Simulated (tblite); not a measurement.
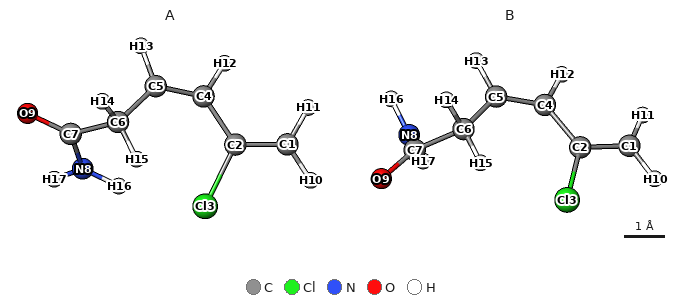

Two geometries of C$_{6}$H$_{8}$ClNO, drawn at one scale. One is the start of a relaxation, the other its converged end. The picture is a ball-and-stick view, seen from a free direction.

Theory: GFN2-xTB geometry optimisation, gas phase (tblite). 

Which of the two is the end point?

Answer. Structure A is the relaxed one. H16 moves most after the best rigid fit: 2.81 Å. Largest moves by element: H 2.81 Å, O 1.79 Å, Cl 1.31 Å, N 0.94 Å, C 0.44 Å. Among the contacts that change: C7–N8 1.427 → 1.347 Å, C7–O9 1.262 → 1.208 Å, N8–H16 1.056 → 1.007 Å, C6–H14 1.139 → 1.091 Å. Among the angles between lasting bonds that change: C2–C1–H10 114.0° → 122.4°, Cl3–C2–C4 127.6° → 119.9°, C5–C6–H15 120.1° → 112.6°. Groups turn about C7–N8 by about 85°, C6–C7 by about 80°. Over 182 geometry steps the energy falls by 1.704 eV. Cost: 4.2 s on 1 thread of Intel(R) Xeon(R) Processor @ 2.70GHz (shared host).
